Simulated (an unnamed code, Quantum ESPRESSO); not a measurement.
# Mode couplings of ZnNi in the L10 ordering in a second program, part 3 of 4

Each step names its level of theory.

So far, highest frequency, solved or plainly interpolated (cm⁻¹): step 4 (phonons and couplings with ph.x: Fermi–Dirac smearing of …) 281. The relaxed cell has a = 2.659, c = 3.244 Å (conventional setting).

The structure was built from a prototype and need not be the compound's stable phase.

## 5. Resistivity: Fermi–Dirac smearing of 0.1 eV

A first run on coarse meshes.

This step: DFT PBEsol, scalar-relativistic, plane waves, PAW (unnamed code).

input.yaml reads:

```yaml
crystal:
  lattice:
    - [2.6585209598, 0.0, 0.0]
    - [0.0, 2.6585209598, 0.0]
    - [0.0, 0.0, 3.2442092971]
  atoms:
    - { symbol: Ni, position: [0.0, 0.0, 0.0] }
    - { symbol: Zn, position: [0.5, 0.5, 0.5] }
kpoints:
  mp_grid: { grid: [6, 6, 6] }
hamiltonian:
  xc: pbesol
scf:
  occupations: { method: fermi_dirac, width: 0.1 }
output:
  eigenvalues: true
phonons:
  method: dfpt
  qmesh: [2, 2, 2]
  temperatures: { t_max: 1000, t_step: 50 }
  qpath:
    path:
      - [[0.0, 0.0, 0.0], [0.0, 0.5, 0.0], [0.5, 0.5, 0.0], [0.0, 0.0, 0.0], [0.0, 0.0, 0.5], [0.0, 0.5, 0.5], [0.5, 0.5, 0.5], [0.0, 0.0, 0.5]]
      - [[0.0, 0.5, 0.0], [0.0, 0.5, 0.5]]
      - [[0.5, 0.5, 0.0], [0.5, 0.5, 0.5]]
    npoints: 10
  electrical_resistivity:
    mesh: [12, 12, 8]
    temperatures: [20.0, 50.0, 77.0, 100.0, 150.0, 200.0, 300.0, 400.0, 600.0, 800.0]
  electron_occupations: "off"
```

On the command line:

```sh
dft run input.yaml --threads 4 --pin off --max-ram 8192MiB --backend cpu --events-out ev --progress --plain --runs-dir out
```

Numbers of over 12 decimals in the logs are rounded to 6 here.

Output:

```text
[...]
Crystal: 2 atoms, lattice volume = 22.929 Å³
Basis set: ecut = 420 eV, 455 PW (Γ), exchange–correlation on 36×36×48 points (8 copies of the dense FFT grid, shifted against one another)
Bands: 19, of which v1, the nominal top of the filled ones, is band 15 counted from 1 (14 counted from 0)
Symmetry: 16 space group operations
k-points: 40 of 216
[...]
SCF iter   1: F=—  HF=-9086.440564 eV  |F-HF|=—  |Δ(HF+E_count)|=         —  Δρ=2.63e-2  dr2=9.90e-2  ethr=1.77e-3  ⟨swp⟩=5.4  Hψ=3365  notcnv=0
[...]
SCF iter   8: F=-9086.427314 eV  HF=-9086.427314 eV  |F-HF|=1.82e-12  |Δ(HF+E_count)|=  2.82e-10  Δρ=2.91e-7  dr2=5.22e-12  ethr=1.00e-12  ⟨swp⟩=5.7  Hψ=4475  notcnv=0
SCF 1 converged in 8 iterations: F = -9086.427314 eV  dr2 = 5.22e-12
[...]
iter 1 solved again at ethr=1.30e-7 eV; its pass at ethr=3.10e-3 eV (dr2=3.90e-5 eV) is discarded
SCF iter   1: F=—  HF=-9086.427311 eV  |F-HF|=—  |Δ(HF+E_count)|=         —  Δρ=1.22e-6  dr2=1.96e-10  ethr=1.30e-7  ⟨swp⟩=3.1  Hψ=5491  notcnv=0
eigensolver tolerance schedule: the retry pair's looser diagonalisation over-reported the residual by 198666.27 of it (diagonalisation noise at an unbounded share of the residual, at the tolerance the schedule requests for it); recorded, not acted on — ethr = c·dr2/N_el stays at c = 1.0e-1
[...]
SCF iter   2: F=—  HF=-9086.427314 eV  |F-HF|=—  |Δ(HF+E_count)|=   3.58e-6  Δρ=1.05e-6  dr2=1.53e-10  ethr=1.00e-12  ⟨swp⟩=3.9  Hψ=2211  notcnv=0
[...]
SCF iter   8: F=-9086.427314 eV  HF=-9086.427314 eV  |F-HF|=3.64e-12  |Δ(HF+E_count)|=  3.64e-12  Δρ=1.51e-9  dr2=2.13e-16  ethr=1.00e-12  ⟨swp⟩=1.1  Hψ=1690  notcnv=0
SCF 2 converged in 8 iterations: F = -9086.427314 eV  dr2 = 2.13e-16
phonons: the bands overlap, so this run is a metal and interpolates without the dipole-dipole term. If the crystal is really an insulator or semiconductor, its LO-TO splitting is missing
NSCF: frozen V_eff on 40 k-points
WARN: eigensolver did not converge (k=13): 1 band(s) unlocked after 20 sweeps at ethr=1.02e-12 eV (storage-precision floor; scheduled 1.00e-12 eV) (lowest unlocked band 18, counted from 0; max residual 2.57e-6 eV among the unlocked bands, 2.57e-6 eV over every band; other slots of this pass that fall short are told together in one closing line; warning suppressed until the next SCF loop or pass starts)
WARN: eigensolver did not converge in 2 slots of this pass, the one above among them; of largest residual over every band (k=15): 1 band(s) unlocked (lowest unlocked band 18, counted from 0; max residual 1.22e-5 eV among the unlocked bands, 1.22e-5 eV over every band); of lowest unlocked band (k=13): band 18
[...]
DFPT response loops at q = (0, 0, 0) (fractional): preconditioner auto → Kerker (q_TF=auto, 2.853 Å⁻¹) (partly filled bands, converged f_vac=0.000); β = 1.00, the filter's whole step (`scf.mixing.beta` (0.50) is not read by the response loops under this deck's `scf.mixing.preconditioner`; to damp them name `kerker` or `kerker_dos`, under which they read `scf.mixing.beta`, and type it under 1.00, their step now; both keys bind the ground state too); Broyden in place of MSR1
[...]
SCF iter   1: F=—  HF=-9086.440564 eV  |F-HF|=—  |Δ(HF+E_count)|=         —  Δρ=2.63e-2  dr2=9.90e-2  ethr=1.77e-3  ⟨swp⟩=5.4  Hψ=3365  notcnv=0
[...]
SCF iter   8: F=-9086.427314 eV  HF=-9086.427314 eV  |F-HF|=1.82e-12  |Δ(HF+E_count)|=  2.82e-10  Δρ=2.91e-7  dr2=5.22e-12  ethr=1.00e-12  ⟨swp⟩=2.8  Hψ=2880  notcnv=0
SCF 3 converged in 8 iterations: F = -9086.427314 eV  dr2 = 5.22e-12
[...]
SCF converged after 8 iterations
Free energy (F): -9086.427314 eV
[...]
Internal energy: -9086.402424 eV  (E = F + TS)
E sigma→0 (E₀):  -9086.414869 eV
Entropy (-TS):   -0.024890 eV (-12.445 meV/atom)
Fermi energy:    15.832335 eV
[...]
--- Band table (eV; the first three rows and the last of 40) ---
  k-point 0: bands = [... 11 lower, 13.5760, 14.9147, 14.9147, 15.1857, 18.8781, 25.1595, 25.9176, 25.9176]
  k-point 1: bands = [... 11 lower, 13.3355, 14.7901, 14.7901, 15.1748, 16.9153, 26.5595, 26.5595, 27.9695]
  k-point 2: bands = [... 11 lower, 13.2310, 14.5562, 14.5562, 15.0907, 15.1530, 28.3135, 28.3135, 31.3407]
  k-point 39: bands = [... 11 lower, 12.6028, 15.0045, 15.6039, 21.3520, 21.3786, 21.3786, 21.4196, 21.4196]
--- Phonons (Γ-DFPT): 4 representative perturbations + reference (Σ response iterations 19) ---
  ASR residual: 3.608e-4 → 0.000e0 eV/Å²; symmetrization residual: 3.296e-7 eV/Å²
  ASR residual per site (eV/Å²): 3.61e-4 2.49e-5
  Γ frequencies (cm⁻¹): 0.00 0.00 0.00 221.36 221.36 268.21
--- Phonons (arbitrary-q DFPT): 6 irreducible q on the 2×2×2 mesh ---
  q = [0.0000, 0.0000, 0.0000] (star 1, of the zone-centre solve; hermiticity 8.06e-8, symmetrization 2.37e-12): -0.00 0.00 0.00 221.36 221.36 268.21
  q = [0.0000, 0.0000, -0.5000] (star 1, 4 solved perturbations in 208 linear systems a pass and spin channel, the states on 64 of 216 k-point pairs; hermiticity 6.43e-14, symmetrization 9.61e-13): 157.68 157.68 164.10 164.10 193.34 214.23
  q = [0.0000, -0.5000, 0.0000] (star 2, 6 solved perturbations on 64 of 216 k-point pairs; hermiticity 7.44e-14, symmetrization 3.86e-14): 154.90 167.08 186.74 201.49 213.92 232.33
[...]
sum rule: each row above includes the acoustic sum rule's correction from the zone centre's row sums; it moved no ω² by more than (1.29 cm⁻¹)²
  mesh force constants: q→R imaginary residual 2.84e-17; ASR residual 3.608e-4 → 0.000e0 eV/Å²; symmetrization residual 5.329e-15 eV/Å²
  interpolated dispersion: 93 rows × 6 modes
  density of states and harmonic sums: on the 24×24×20 q-mesh, interpolated from the force constants of a 2×2×2 supercell (no non-analytic term)
  largest difference from the sums on the solved wave vectors: F 6.76e-2 eV, S 9.99e-5 and C_V 3.23e-5 eV/K
  zero-point energy: 0.068147 eV/cell   skipped modes (ω ≤ 0): 3   left out of the sums: 4.34e-5 of the cell's modes: C_V's classical limit lies that fraction below 3 k_B per atom; for a crystal, a wire or a layer, F and S can be off by more, and a phonons.interpolated_qmesh denser along its periods is the remedy for the sampling
--- Electrical resistivity: potentials and phonons of a 2×2×2 supercell ---
  scattering by harmonic phonons alone, with no dipole-dipole term; scattering by other electrons, impurities, surfaces and spin disorder is left out, and so is spin–orbit coupling
  the resistivity is that of a variational response, whose dependence on the energy is improved iteratively
  at the Fermi level of each mesh (of a tensor a third of its trace):
           mesh   spin    states/(eV spin)  plasma energy (eV)         λ      λ_tr    ħω_log (meV)
        12×12×8                     0.2793              6.1553    0.1230    0.1507          17.073
          6×6×4                     0.2943              5.5663    0.1133    0.1712          17.612
  resistivity on the deck's mesh, µΩ·cm:
     T (K)       trace/3  mesh converged            xx            yy            zz    lowest order   relaxation time
     20.00     3.1254e-3              no     3.3782e-3     3.3782e-3     2.6198e-3       1.0211e-2         3.9811e-3
     50.00     1.7585e-1              no     1.9859e-1     1.9859e-1     1.3038e-1       2.9408e-1         1.6619e-1
     77.00     6.0729e-1              no     7.0247e-1     7.0247e-1     4.1691e-1       7.8010e-1         5.2310e-1
    100.00      1.0524e0              no      1.2295e0      1.2295e0     6.9818e-1        1.2402e0         8.9382e-1
    150.00      2.0219e0              no      2.3808e0      2.3808e0      1.3042e0        2.2430e0          1.7253e0
    200.00      2.9447e0              no      3.4753e0      3.4753e0      1.8835e0        3.2157e0          2.5278e0
    300.00      4.7076e0              no      5.5626e0      5.5626e0      2.9977e0        5.0996e0          4.0640e0
    400.00      6.4253e0              no      7.5929e0      7.5929e0      4.0902e0        6.9474e0          5.5604e0
    600.00      9.8313e0              no      1.1608e1      1.1608e1      6.2789e0        1.0627e1          8.5304e0
    800.00      1.3257e1              no      1.5626e1      1.5626e1      8.5181e0        1.4361e1          1.1529e1
  mean free path at 20 K (of a tensor a third of its trace): 53928 nm by what each carries, 35939 by the Fermi surface alone
  Hall coefficient in a weak field at 20 K (a third of the trace): -4.793e-11 m³/C (as a tensor it moves by 28.0 % between the two finest meshes); by each state's relaxation time: -1.040e-10 m³/C; by a constant relaxation time: 2.008e-11 m³/C
[...]
the resistivity times a path that all electrons share, by the Fermi surface of the deck's mesh alone (a third of the trace): 1.147e-15 Ω·m²
  not converged in the mesh (λ; λ_tr; the resistivity at 20 K by 63.69 %; the resistivity at 50 K by 104.14 %; the resistivity at 77 K by 99.80 %; the resistivity at 100 K by 96.30 %; the resistivity at 150 K by 93.24 %; the resistivity at 200 K by 91.84 %; the resistivity at 300 K by 89.95 %; the resistivity at 400 K by 88.49 %; the resistivity at 600 K by 86.27 %; the resistivity at 800 K by 84.70 %): between neigh [...]
  vibrations of 8 cells: unjudged by the run; compare a larger repeat
  the changes of the potential over all sites missed a rigid shift's by 0.00 % (the site terms' by 0.02 %)
  between the force constants' wavevectors the phonons are obtained by Fourier interpolation alone: phonons.electron_occupations is off
```

It took 48 s on 4 threads of Arm Neoverse V2, shared host; peak memory 0.52 GiB.

In the SCF lines HF is the Harris–Foulkes energy and dr2 the Hartree energy of the density residual, in eV; the loop may stop once dr2 is under the threshold and the program's other checks hold. Hψ counts applications of the Hamiltonian.

Numbers from this step:

| Quantity | Value |
| --- | --- |
| zero point energy | 0.06815 eV/cell |
| share of imaginary modes in the plain interpolation between solved wavevectors | 0 |
| highest frequency, solved or plainly interpolated | 279.4 cm⁻¹ |
| Debye temperature (second moment) | 356 K |
| resistivity at 300 K | 4.708 μΩ cm, mean of the axes |
| coupling constant λ | 0.123 |
| density of states at the Fermi level | 0.2793 states/eV a spin and cell |
| log mean phonon energy ħω_log | 17.07 meV |
| transport coupling constant λ_tr | 0.1412, 0.1412, 0.1697 (xx, yy, zz) |
| Drude plasma energy | 5.235, 5.235, 7.672 eV (xx, yy, zz) |
| resistivity times mean free path | 13.7, 13.7, 6.997 × 10⁻¹⁶ Ω m² (xx, yy, zz) |
| second-moment phonon energy ħω₂ | 19.8 meV, from the broadened α²F curve |
| coupling λ by branch | 0.046, 0.0254, 0.017, 0.0168, 0.00941, 0.00846 (branches by rank of frequency) |

Solved on the 2×2×2 mesh alone; all other wavevectors are interpolated. The phonon branches at the labelled points (cm⁻¹):

```tsv
point	branch 1	branch 2	branch 3	branch 4	branch 5	branch 6
Γ	0	0	0	221	221	268
X	155	167	187	202	214	232
M	140	140	178	224	272	272
Γ	0	0	0	221	221	268
Z	158	158	164	164	193	214
R	56	97	152	171	273	279
A	189	190	207	207	216	216
Z	158	158	164	164	193	214
jump to X	155	167	187	202	214	232
R	56	97	152	171	273	279
jump to M	140	140	178	224	272	272
A	189	190	207	207	216	216
```

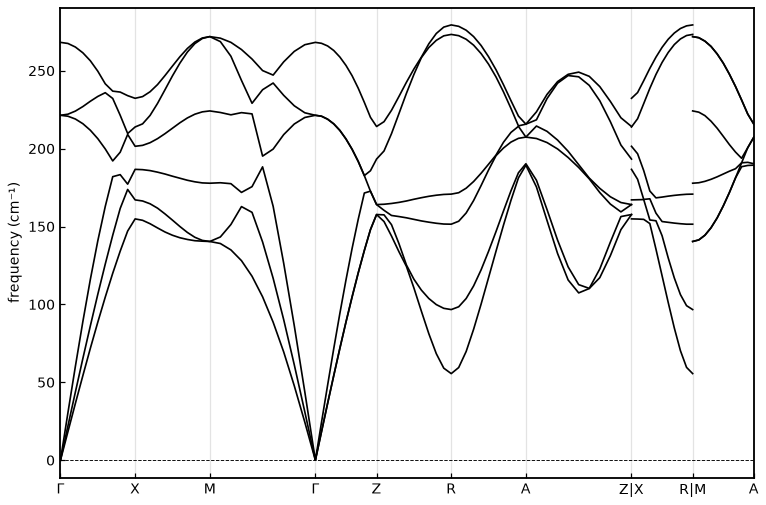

Phonon branches along the path.

The Eliashberg function α²F has structure finer than the step of the table below, so its rows give means over 2.5 meV, whole bins alone (the curve runs from 0.135 to 34.5 meV). Peaks (meV: height): α²F 16.64: 0.0646, 19.08: 0.087, 21.51: 0.0756, 24.49: 0.0538, 27.20: 0.0538, 31.52: 0.0647; α²F tr 16.37: 0.106, 18.81: 0.122, 22.05: 0.075, 27.20: 0.0565, 31.52: 0.0669.

Eliashberg function α²F against phonon energy; means over each step:

```tsv
phonon energy (meV)	α²F	α²F tr
2.5	5.3e-5	1.9e-6
5.0	0.00120	3.9e-4
7.5	0.00693	0.00585
10.0	0.0300	0.0376
12.5	0.0339	0.0492
15.0	0.0477	0.0761
17.5	0.0590	0.0917
20.0	0.0570	0.0708
22.5	0.0557	0.0523
25.0	0.0448	0.0370
27.5	0.0422	0.0394
30.0	0.0405	0.0380
32.5	0.0375	0.0394
```

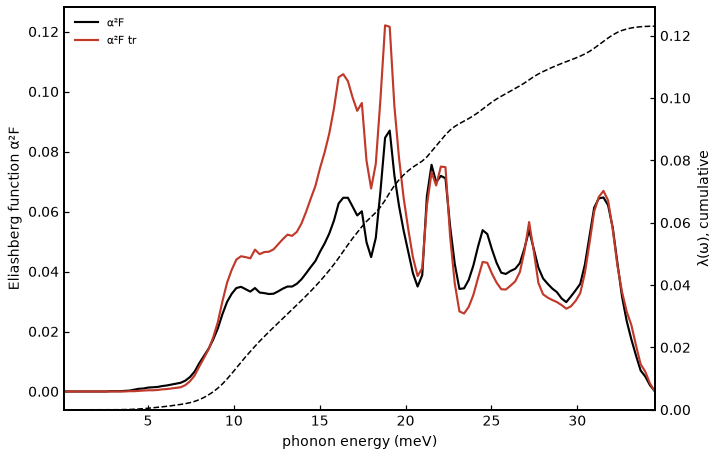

Eliashberg function α²F, plotted against phonon energy. The dashed line is the running λ.

Phonon-limited, linearised Boltzmann equation on a 12x12x8 mesh. Resistivity against temperature; values in μΩ cm:

```tsv
temperature (K)	along x	along z
20	0.00338	0.00262
50	0.199	0.130
77	0.703	0.417
100	1.23	0.698
150	2.38	1.30
200	3.48	1.88
300	5.56	3.00
400	7.59	4.09
600	11.6	6.28
800	15.6	8.52
```

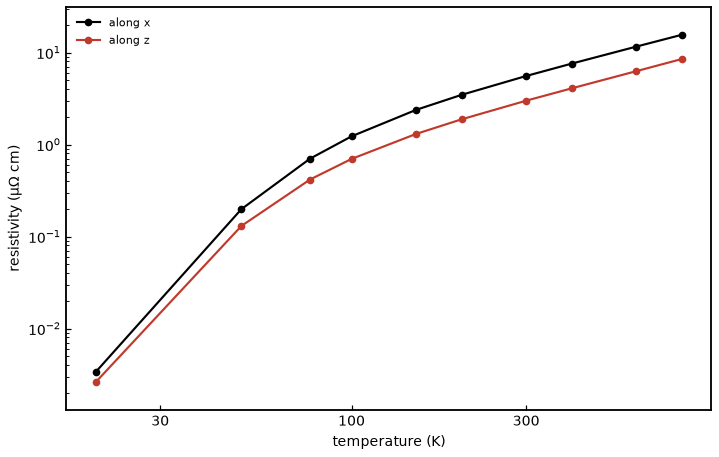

Resistivity, plotted against temperature.

Resistivity, by row:

```tsv
T (K)	ρ_xx (μΩ cm)	ρ_yy	ρ_zz	ρ by Ziman's lowest order, mean	ρ by relaxation times, mean	within 2 % of the coarser mesh
20	0.003378	0.003378	0.00262	0.01021	0.003981	no
50	0.1986	0.1986	0.1304	0.2941	0.1662	no
77	0.7025	0.7025	0.4169	0.7801	0.5231	no
100	1.229	1.229	0.6982	1.24	0.8938	no
150	2.381	2.381	1.304	2.243	1.725	no
200	3.475	3.475	1.883	3.216	2.528	no
300	5.563	5.563	2.998	5.1	4.064	no
400	7.593	7.593	4.09	6.947	5.56	no
600	11.61	11.61	6.279	10.63	8.53	no
800	15.63	15.63	8.518	14.36	11.53	no
```

Some points of the scattering mesh along the symmetry lines, up to three branches each (those of largest λ), at most 39 rows; the frequencies are those of the scattering step, which can differ from the solved and plainly interpolated ones; single rows converge slowly. Mode couplings:

```tsv
q1	q2	q3	branch	ħω (meV)	λ_q	half width (meV)
0	0.5	0	4	24.98	0.0051	0.0028
0	0.5	0	5	26.52	0.0424	0.0262
0	0.5	0	6	28.81	0.0381	0.0277
0.4167	0.5	0	1	17.45	0.0454	0.0121
0.4167	0.5	0	2	17.65	0.0604	0.0165
0.4167	0.5	0	3	22.12	0.0255	0.011
0.0833	0.0833	0	1	4.98	0.0682	0.00149
0.0833	0.0833	0	2	6.37	0.0307	0.00109
0.0833	0.0833	0	3	8.98	0.0488	0.00345
0	0	0.5	3	20.35	2.39e-4	8.68e-5
0	0	0.5	5	23.97	0.0546	0.0275
0	0	0.5	6	26.56	0.0272	0.0168
0	0.5	0.5	1	6.89	0.386	0.0161
0	0.5	0.5	2	11.99	0.0114	0.00144
0	0.5	0.5	4	21.17	0.0538	0.0212
0.4167	0.5	0.5	3	25.43	0.00737	0.00418
0.4167	0.5	0.5	4	26.28	0.00781	0.00473
0.4167	0.5	0.5	6	28.19	0.00615	0.00429
0.0833	0.0833	0.5	1	16.97	0.0341	0.00862
0.0833	0.0833	0.5	2	18.08	0.0232	0.00665
0.0833	0.0833	0.5	5	26.32	0.019	0.0115
0	0.5	0.375	1	9.58	0.122	0.00985
0	0.5	0.375	2	13.8	0.114	0.019
0	0.5	0.375	4	21.1	0.0165	0.00645
0.5	0.5	0.5	3	25.71	0.00544	0.00315
0.5	0.5	0.5	4	25.71	0.00544	0.00315
0.5	0.5	0.5	5	26.74	0.00471	0.00295
```

[end of part 3 of 4]

[Logs are printed without paths, hosts, clocks, repeated set-up lines and the standing remarks that a program may print on its own settings, such as how far it seeks lower states.]

[Hosts, paths, dates, database ids (printed as entryN), source tags and the programs' standing remarks are cut or masked in the printed files.]

[This study's Quantum ESPRESSO runs used version 7.5.]
